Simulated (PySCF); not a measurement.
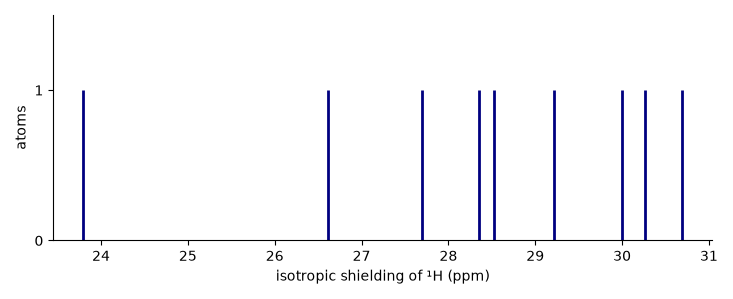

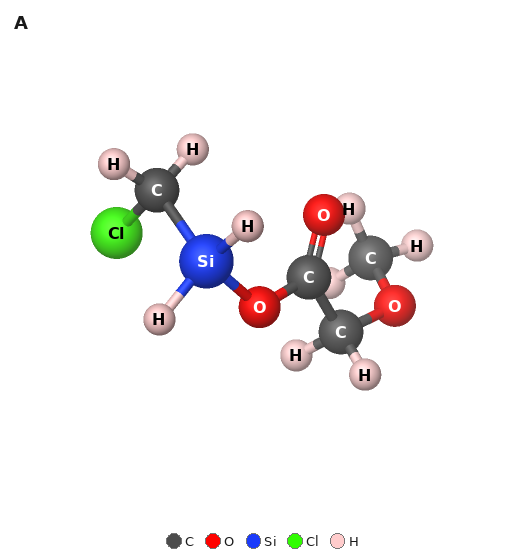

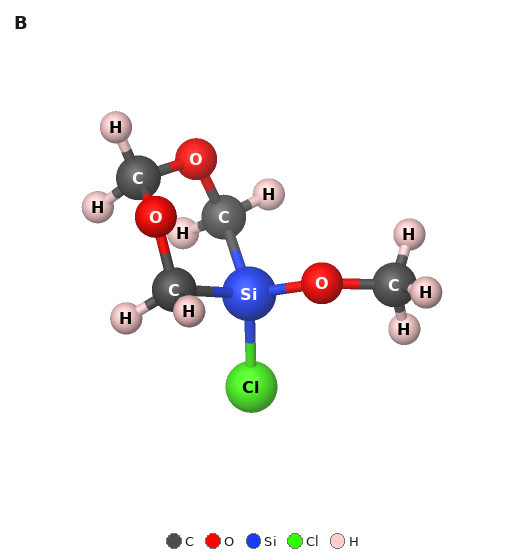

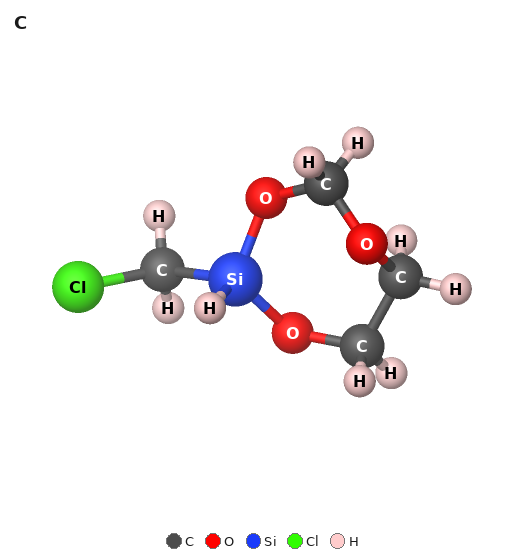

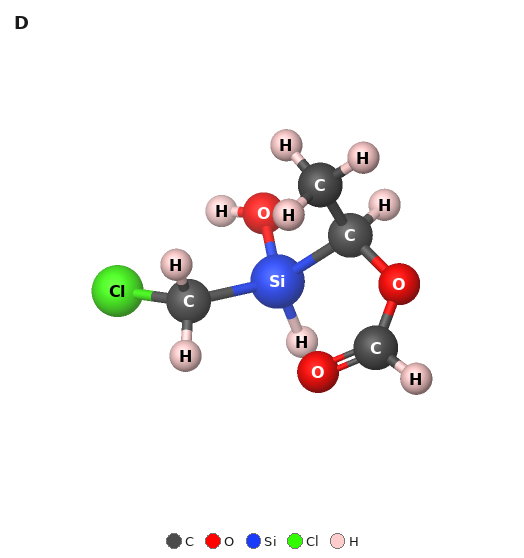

The sticks are computed shieldings of one of the molecules, for one fixed geometry (GFN2-xTB) with near-equal lines merged to their mean. Low shielding means a high chemical shift. Method: GIAO PBE0/pcSseg-1 NMR shielding, non-relativistic, gas phase (PySCF 2.14.0).

### Which molecule gives this pattern?

D, `C[C@@H](OC=O)[Si@H](O)CCl`. Its 9 H atoms give lines at 23.79, 26.61, 27.70, 28.35, 28.53, 29.22, 30.00, 30.26, 30.69 ppm.

The geometry is semi-empirical. Around Si such bond lengths and angles can be off by a tenth of an ångström or more and by several degrees, and values that hang on the shape move with them.

Run times: 4 timed runs behind this (PBE0/pcSseg-1 NMR shielding; inputs of 18 atoms) took 31 to 38 s of wall time each, on one thread of Intel Xeon 6975P-C. The hosts were shared, so the times are rough.
